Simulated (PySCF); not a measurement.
```xyz
7
charge 0, multiplicity 1
B     0.3505    0.6402    0.6595
F     0.8097   -1.7860    0.1618
C    -0.5152    0.2533   -0.4565
H    -0.0683   -0.8806   -0.5164
Cl    1.3738    0.9269    1.8342
H    -0.3778    0.7327   -1.4186
H    -1.5728    0.1135   -0.2639
```

Geometry: start.

Describe the molecule in this file.

It has 7 atoms: 1 carbon, 3 hydrogen, 1 boron, 1 chlorine and 1 fluorine (CH3BClF). Judged by distances it falls into 2 fragments: CH3BCl, F. Coordination, clear cases only: 1 B linear.

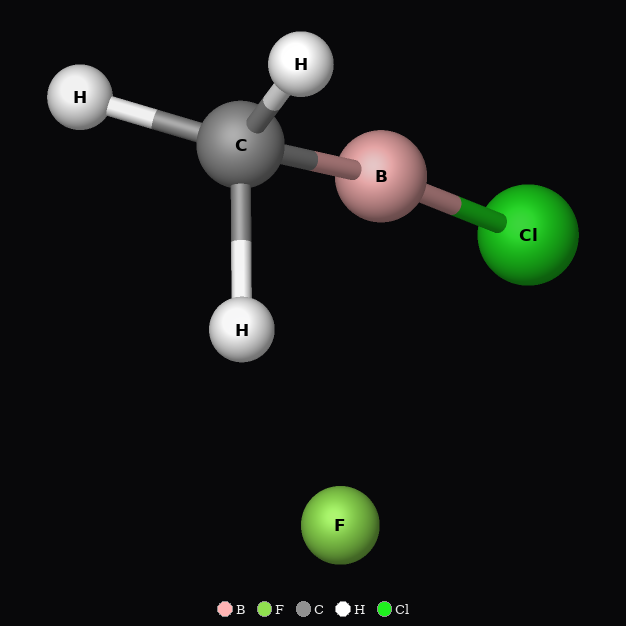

Simulated data, not a measurement (program: PySCF).

Timing: the PBE0-D4/def2-SVP run behind this (7 atoms in its input) took 38 s (wall time) on 4 threads of Arm Neoverse V2. The host was shared with other jobs.
